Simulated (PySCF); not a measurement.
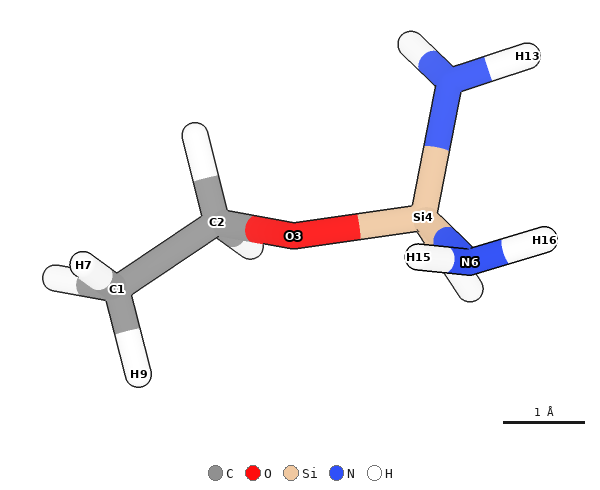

**Figure 1.** The structure as given in the input (stick view, seen at a tilt; atoms are numbered from 1 in the order of the input). Bond lengths as drawn: C–C 1.52 Å, C–H 1.09 to 1.10 Å, C–O 1.39 Å, H–N 1.00 to 1.01 Å, H–Si 1.47 Å, N–Si 1.72 to 1.74 Å and O–Si 1.62 Å.

## NMR shielding calculation, with input and output: C2H10N2OSi

C2H10N2OSi, SMILES CCO[SiH](N)N, computed with GIAO PBE0/3-21G NMR shielding, non-relativistic, gas phase (PySCF 2.14.0).

The geometry comes from this level: GFN2-xTB. It belongs to a series of runs on one base structure; here: PBE0/3-21G; guess vsap; aux def2-universal-jkfit. Figures and captions count atoms from 1; the log counts them from 0 in places.

**Input file**
```
{"job": {"kind": "nmr", "xc": "PBE0", "basis": "3-21G", "pop": false, "scf": {"guess": "vsap", "aux": "def2-universal-jkfit"}}, "charge": 0, "multiplicity": 1}
C      2.644214     0.029262    -0.173272
C      1.284064    -0.623105     0.030160
O      0.286673     0.352067     0.016917
Si    -1.283790     0.140836    -0.321184
N     -2.007905    -0.870730     0.888982
N     -1.885840     1.748714    -0.324147
H      2.826529     0.755112     0.614597
H      3.428422    -0.723143    -0.156017
H      2.664054     0.544720    -1.129850
H      1.259267    -1.150277     0.993723
H      1.102317    -1.361874    -0.760845
H     -1.457009    -0.387921    -1.680948
H     -3.007965    -0.986783     0.881741
H     -1.572945    -1.753486     1.105924
H     -1.407837     2.421852     0.251438
H     -2.879848     1.873701    -0.248629
```

The first line tells a small driver script what to run in PySCF; the rest is the geometry in Å.

Machine: 1 CPU thread, shared host.

Run as:
```bash
OMP_NUM_THREADS=1 python <driver script> task.json out
```

**The program's output**
```
final grid: 121256 points
cycle   1  E = -551.1683491943  dE =  5.307e-01  |g| = 2.817e+00  |ddm| = 6.538e+00
cycle   2  E = -550.5791867133  dE =  5.892e-01  |g| = 3.575e+00  |ddm| = 6.746e+00
cycle   3  E = -553.0723900438  dE = -2.493e+00  |g| = 2.775e-01  |ddm| = 2.710e+00
cycle   4  E = -553.0902147663  dE = -1.782e-02  |g| = 1.436e-01  |ddm| = 4.436e-01
cycle   5  E = -553.0946299766  dE = -4.415e-03  |g| = 1.505e-02  |ddm| = 1.323e-01
cycle   6  E = -553.0946833983  dE = -5.342e-05  |g| = 6.463e-03  |ddm| = 2.855e-02
cycle   7  E = -553.0946917994  dE = -8.401e-06  |g| = 2.126e-03  |ddm| = 7.773e-03
cycle   8  E = -553.0946927267  dE = -9.273e-07  |g| = 2.470e-04  |ddm| = 2.223e-03
cycle   9  E = -553.0946927424  dE = -1.572e-08  |g| = 7.616e-05  |ddm| = 4.159e-04
cycle  10  E = -553.0946927437  dE = -1.279e-09  |g| = 3.147e-05  |ddm| = 1.070e-04
cycle  11  E = -553.0946927439  dE = -2.176e-10  |g| = 5.769e-06  |ddm| = 3.438e-05
converged SCF energy = -553.0946927439

GIAO shielding tensors (ppm)
atom      isotropic    diamagn.    paramagn.     s11        s22        s33       span
  0 C      189.259     246.832     -57.573    173.050    187.071    207.655     34.606
  1 C      154.699     238.981     -84.283    128.652    143.044    192.400     63.748
  2 O      336.494     396.357     -59.863    294.734    343.599    371.150     76.416
  3 Si     489.540     874.795    -385.255    461.885    477.979    528.757     66.872
  4 N      263.061     322.333     -59.272    240.703    273.019    275.460     34.757
  5 N      272.039     321.926     -49.886    238.788    279.855    297.475     58.686
  6 H       31.405      29.275       2.130     27.288     29.746     37.180      9.892
  7 H       32.254      30.592       1.662     27.886     29.577     39.299     11.413
  8 H       31.511      29.169       2.341     27.375     30.113     37.045      9.669
  9 H       28.961      30.456      -1.495     22.723     29.907     34.254     11.531
 10 H       29.392      30.477      -1.085     23.628     30.246     34.302     10.674
 11 H       27.624      30.719      -3.095     23.188     24.601     35.083     11.895
 12 H       33.933      31.367       2.566     26.549     29.468     45.782     19.233
 13 H       33.474      32.400       1.074     25.188     30.641     44.593     19.405
 14 H       33.159      31.875       1.284     24.933     29.730     44.814     19.881
 15 H       34.288      30.975       3.313     25.962     30.203     46.700     20.738
```

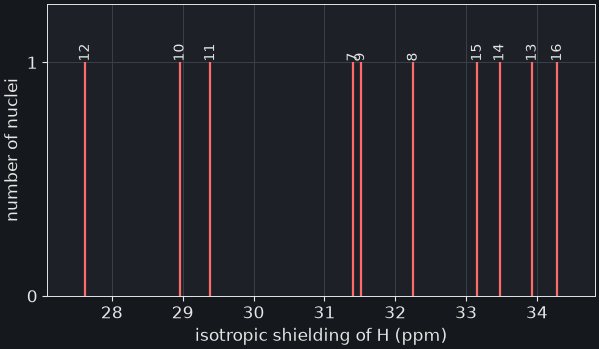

**Figure 2.** Isotropic shieldings of the hydrogen nuclei in this fixed geometry, labelled by atom number; shielding grows to the right, so chemical shift grows to the left. The least shielded is H12 (27.6 ppm), the most shielded H16 (34.3 ppm).

**Summary**

```csv
quantity,value
outcome,converged
total energy,−553.094693 hartree
HOMO,−6.41 eV
LUMO,2.20 eV
dipole moment,2.39 D
"isotropic shielding, C",154.7 to 189.3 ppm
"isotropic shielding, O",336.5 ppm
"isotropic shielding, Si",489.5 ppm
"isotropic shielding, N",263.1 to 272.0 ppm
"isotropic shielding, H",27.6 to 34.3 ppm
wall time,6.5 s
peak memory,0.47 GiB
```

**Notes**

Settings noted for this run: PBE0/3-21G; guess vsap; aux def2-universal-jkfit.

Hardware used: one thread of Arm Neoverse V1. The machine was shared with other jobs.
